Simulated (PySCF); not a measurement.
## Two runs on C₄H₈F₂

System: C₄H₈F₂, SMILES CCCC(F)F.
Method of run 1: GIAO PBE0/cc-pVDZ NMR shielding, non-relativistic, gas phase (PySCF 2.14.0).

The geometry comes from this level: PBE0-D3(BJ)/def2-SVP. Text and figures count atoms from 1; the logs count them from 0 in places.

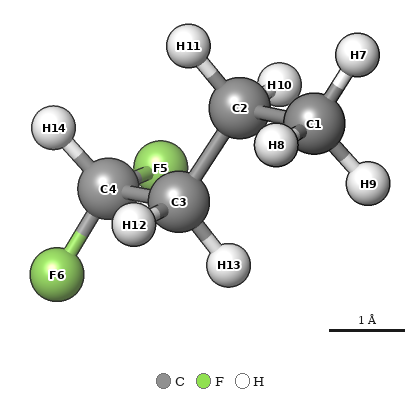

**Figure 1.** The structure as given in the input (ball-and-stick view, seen at a tilt; atoms are numbered from 1 in the order of the input).

## Input file, run 1
```
{"job": {"kind": "nmr", "xc": "PBE0", "basis": "cc-pVDZ", "pop": true}, "charge": 0, "multiplicity": 1}
C      1.889998     0.387523    -0.226357
C      0.457017     0.630320     0.217727
C     -0.407296    -0.619329     0.137588
C     -1.844800    -0.374491     0.509564
F     -2.404006     0.521561    -0.340877
F     -2.554998    -1.522268     0.414656
H      2.490561     1.306944    -0.164008
H      2.381621    -0.375380     0.398107
H      1.929091     0.034293    -1.269015
H     -0.001177     1.417615    -0.402673
H      0.448778     1.015390     1.252839
H     -0.018819    -1.408467     0.802179
H     -0.403816    -1.032360    -0.885320
H     -1.967074     0.018539     1.536130
```

The first line tells a small driver script what to run in PySCF; the rest is the geometry in Å.

Hardware: 1 CPU thread, shared host.

## Output (run 1)
```
coarse grid: 11480 points
cycle   1  E = -356.4704508306  dE =  5.774e-01  |g| = 7.066e-01  |ddm| = 6.318e+00
cycle   2  E = -356.4039288727  dE =  6.652e-02  |g| = 9.605e-01  |ddm| = 2.187e+00
cycle   3  E = -356.5615100585  dE = -1.576e-01  |g| = 5.835e-02  |ddm| = 1.219e+00
cycle   4  E = -356.5621138689  dE = -6.038e-04  |g| = 2.712e-02  |ddm| = 1.320e-01
cycle   5  E = -356.5622909452  dE = -1.771e-04  |g| = 4.300e-03  |ddm| = 4.847e-02
cycle   6  E = -356.5622951002  dE = -4.155e-06  |g| = 1.299e-03  |ddm| = 7.752e-03
final grid: 111016 points
cycle   7  E = -356.5700143752  dE = -2.759e-05  |g| = 8.598e-03  |ddm| = 5.384e-02
cycle   8  E = -356.5700045647  dE =  9.811e-06  |g| = 1.121e-02  |ddm| = 2.966e-02
cycle   9  E = -356.5700315153  dE = -2.695e-05  |g| = 7.238e-04  |ddm| = 1.614e-02
cycle  10  E = -356.5700316093  dE = -9.402e-08  |g| = 2.117e-04  |ddm| = 1.322e-03
cycle  11  E = -356.5700316175  dE = -8.259e-09  |g| = 4.263e-05  |ddm| = 3.193e-04
cycle  12  E = -356.5700316180  dE = -4.115e-10  |g| = 1.323e-05  |ddm| = 8.788e-05
converged SCF energy = -356.5700316180

GIAO shielding tensors (ppm)
atom      isotropic    diamagn.    paramagn.     s11        s22        s33       span
  0 C      180.517     244.285     -63.768    170.978    174.197    196.377     25.399
  1 C      175.992     246.343     -70.351    167.788    177.106    183.081     15.293
  2 C      156.530     248.634     -92.105    135.280    154.094    180.215     44.935
  3 C       81.564     245.076    -163.511     60.655     87.099     96.940     36.285
  4 F      328.509     472.278    -143.769    245.377    347.070    393.081    147.703
  5 F      321.125     468.065    -146.940    228.836    346.295    388.244    159.408
  6 H       30.151      28.085       2.066     25.884     27.568     37.001     11.118
  7 H       30.515      29.575       0.941     26.649     28.581     36.316      9.667
  8 H       30.469      29.971       0.498     26.523     28.676     36.207      9.684
  9 H       29.968      31.865      -1.897     24.689     30.436     34.779     10.090
 10 H       30.192      31.455      -1.263     25.469     29.574     35.534     10.065
 11 H       29.966      31.799      -1.833     26.045     29.946     33.907      7.863
 12 H       29.861      32.256      -2.395     26.501     30.055     33.026      6.525
 13 H       25.828      29.128      -3.300     23.678     24.898     28.907      5.230
```

For run 2 the input was changed thus:
```diff
-"basis": "cc-pVDZ"
+"basis": "aug-cc-pVDZ"
```

How does run 2 compare with run 1?

The total energy of run 2 is 18.4 kcal/mol lower, which measures the change of settings and not a stability. The HOMO goes from −9.03 to −9.30 eV. The LUMO goes from 1.88 to −0.08 eV. The dipole moment goes from 2.06 to 2.30 D. Of all shieldings, the largest change is that of F5, by −8.0 ppm. Diffuse functions give room to the loosely bound empty orbitals, which lowers the LUMO. The number of SCF iterations is the same. The basis functions go from 124 to 210.

## Output (run 2)
```
coarse grid: 11480 points
cycle   1  E = -356.5110708368  dE =  5.640e-01  |g| = 6.492e-01  |ddm| = 7.848e+00
cycle   2  E = -356.4507096117  dE =  6.036e-02  |g| = 9.000e-01  |ddm| = 2.268e+00
cycle   3  E = -356.5907668439  dE = -1.401e-01  |g| = 6.005e-02  |ddm| = 1.266e+00
cycle   4  E = -356.5913521964  dE = -5.854e-04  |g| = 2.742e-02  |ddm| = 1.519e-01
cycle   5  E = -356.5915247888  dE = -1.726e-04  |g| = 4.438e-03  |ddm| = 5.983e-02
cycle   6  E = -356.5915292768  dE = -4.488e-06  |g| = 1.206e-03  |ddm| = 1.101e-02
final grid: 111016 points
cycle   7  E = -356.5992713571  dE = -3.313e-05  |g| = 8.483e-03  |ddm| = 1.773e-01
cycle   8  E = -356.5992612987  dE =  1.006e-05  |g| = 1.119e-02  |ddm| = 3.830e-02
cycle   9  E = -356.5992879924  dE = -2.669e-05  |g| = 8.514e-04  |ddm| = 1.862e-02
cycle  10  E = -356.5992881209  dE = -1.285e-07  |g| = 2.245e-04  |ddm| = 1.642e-03
cycle  11  E = -356.5992881298  dE = -8.888e-09  |g| = 4.864e-05  |ddm| = 4.318e-04
cycle  12  E = -356.5992881303  dE = -5.209e-10  |g| = 1.774e-05  |ddm| = 1.349e-04
converged SCF energy = -356.5992881303

GIAO shielding tensors (ppm)
atom      isotropic    diamagn.    paramagn.     s11        s22        s33       span
  0 C      180.094     206.330     -26.237    171.254    173.323    195.704     24.450
  1 C      174.744     204.804     -30.060    167.221    175.772    181.240     14.019
  2 C      156.005     212.783     -56.778    136.466    153.143    178.407     41.941
  3 C       80.658     222.689    -142.031     60.327     86.387     95.260     34.933
  4 F      320.533     472.475    -151.942    230.791    347.336    383.474    152.682
  5 F      314.411     480.189    -165.777    214.661    347.182    381.391    166.730
  6 H       30.090      27.043       3.047     25.765     27.520     36.986     11.221
  7 H       30.502      25.599       4.904     26.649     28.538     36.319      9.671
  8 H       30.474      25.304       5.169     26.558     28.679     36.184      9.626
  9 H       29.833      25.453       4.379     24.530     30.437     34.530     10.000
 10 H       30.094      26.466       3.629     25.294     29.600     35.388     10.094
 11 H       29.745      26.878       2.867     25.751     29.830     33.654      7.902
 12 H       29.748      25.016       4.732     26.325     30.017     32.901      6.576
 13 H       25.586      29.287      -3.700     23.491     24.829     28.439      4.948
```

## The two runs side by side

| quantity | run 1 | run 2 |
| --- | --- | --- |
| outcome | converged | converged |
| total energy (hartree) | −356.570032 | −356.599288 |
| HOMO (eV) | −9.03 | −9.30 |
| LUMO (eV) | 1.88 | −0.08 |
| dipole moment (D) | 2.06 | 2.30 |
| shielding of C1 (ppm) | 180.5 | 180.1 |
| shielding of C2 (ppm) | 176.0 | 174.7 |
| shielding of C3 (ppm) | 156.5 | 156.0 |
| shielding of C4 (ppm) | 81.6 | 80.7 |
| shielding of F5 (ppm) | 328.5 | 320.5 |
| shielding of F6 (ppm) | 321.1 | 314.4 |
| shielding of H14 (ppm) | 25.8 | 25.6 |
| SCF iterations | 12 | 12 |
| basis functions | 124 | 210 |
| wall time (shared host) | 19 s | 40 s |
